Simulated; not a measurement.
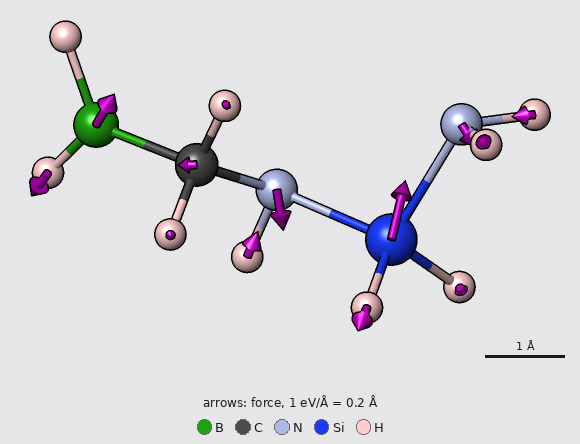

Starting geometry of CH₉BN₂Si with the computed forces as purple arrows. Style: ball-and-stick. Shown at a tilt.

The run was meant to prepare an end point of a later path (inversion) calculation, from a guessed geometry; whether the relaxed structure still is that end point isn't judged here.

These are results of RKS PBE-D4/def2-SVP, not measurements. Settings: no spin polarisation; force threshold 0.015 eV/Å; at most 40 steps.

**Is this structure relaxed? If not, where do the atoms go?**

It isn't relaxed: the largest force vector, on the Si atom, is 4.27 eV/Å. The final displacements have little in common with the starting forces (cosine between the two patterns 0.19). The energy falls by 1.163 eV in 19 accepted moves (23 points after the start). The largest force component goes from 4.1 to 0.0068 eV/Å. The line search rejected the trial steps at points 7, 13, 15, 21 of the run, counted from 0. The largest move after the best rigid fit is that of an H atom, 0.76 Å. By element the largest moves are H 0.76 Å, C 0.39 Å, N 0.33 Å, Si 0.20 Å, B 0.07 Å. Some distances before and after: B–H 2.160 → 1.472 Å, C–H 1.117 → 1.273 Å, N–Si 1.854 → 1.734 Å, H–Si 1.391 → 1.508 Å. Among the angles between lasting bonds that change: B–C–H 105.1° → 63.1°, B–C–N 108.7° → 127.2°, C–N–Si 109.6° → 125.8°.

The PBE-D4/def2-SVP relaxation behind this (14 atoms in its input) took 64 s (wall time) on 2 threads of Arm Neoverse V1, with a peak memory of 0.16 GiB. The command was `dft run input.yaml --threads 2 --pin off --max-ram 3072MiB --backend cpu --events-out ev --progress --plain --runs-dir out`. The host was shared, and the program was a development build.
